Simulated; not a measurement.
Consider C6H3ClHf.

Input

```
basis:
  gaussian: {orbitals: def2-SVPD}
crystal:
  periodic: [false, false, false]
  atoms:
    - symbol: C
      position_ang: [2.795930, -0.822506, -1.321841]
    - symbol: C
      position_ang: [1.858495, -0.245368, -0.779332]
    - symbol: C
      position_ang: [-0.315015, -0.305232, 1.984400]
    - symbol: C
      position_ang: [-0.609385, -0.916750, 3.006937]
    - symbol: C
      position_ang: [-1.498830, 0.728402, -1.161162]
    - symbol: C
      position_ang: [-2.463296, 0.701714, -1.919637]
    - symbol: Cl
      position_ang: [0.785842, 2.978930, 0.684001]
    - symbol: Hf
      position_ang: [0.202489, 0.769712, 0.177499]
    - symbol: H
      position_ang: [3.617257, -1.331571, -1.798278]
    - symbol: H
      position_ang: [-0.868304, -1.455968, 3.902994]
    - symbol: H
      position_ang: [-3.309872, 0.675383, -2.585463]
hamiltonian: {xc: pbe0}
output: {forces: true, orbitals: {seedname: orbitals}}
```

Command:

```sh
dft run input.yaml --threads 2 --pin off --max-ram 6090MiB --events-out events.jsonl --progress --plain --runs-dir runs
```

Geometry: PBE0-D4/def2-SVP; core potentials replace the inner electrons of Hf.

Level of theory: isolated molecule in a Gaussian basis; Kohn-Sham density functional theory, functional PBE0.

Q: Predict the electron density and electron localisation function between the atoms.

A: C–C (1.23 Å): the density is about 2.6 e/Å³ at the midpoint; the ELF peaks at about 0.85 between the atoms: a short, multiple covalent bond.
C–Hf (2.17 Å): the density is about 0.69 e/Å³ at the midpoint; the ELF peaks at about 0.95 in the valence shell of C, 0.7 Å from its nucleus, and is about 0.40 at the midpoint.
C–H (1.08 Å): the density is about 2 e/Å³ at the midpoint; the ELF climbs to about 1 towards the hydrogen, as it does in any bond to H; a covalent bond by its length.

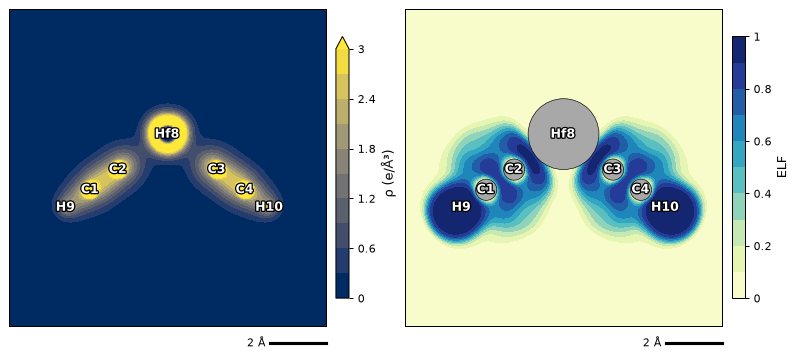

Computed electron density and electron localisation function on the plane of atoms C2, Hf8 and C3, in this order. Grey discs cover the atomic cores in the ELF map. 

Cost: the run behind this (11 atoms in its input) took 12 s of wall time on 2 threads of Arm Neoverse V1. The host was shared, and the program was a development build.
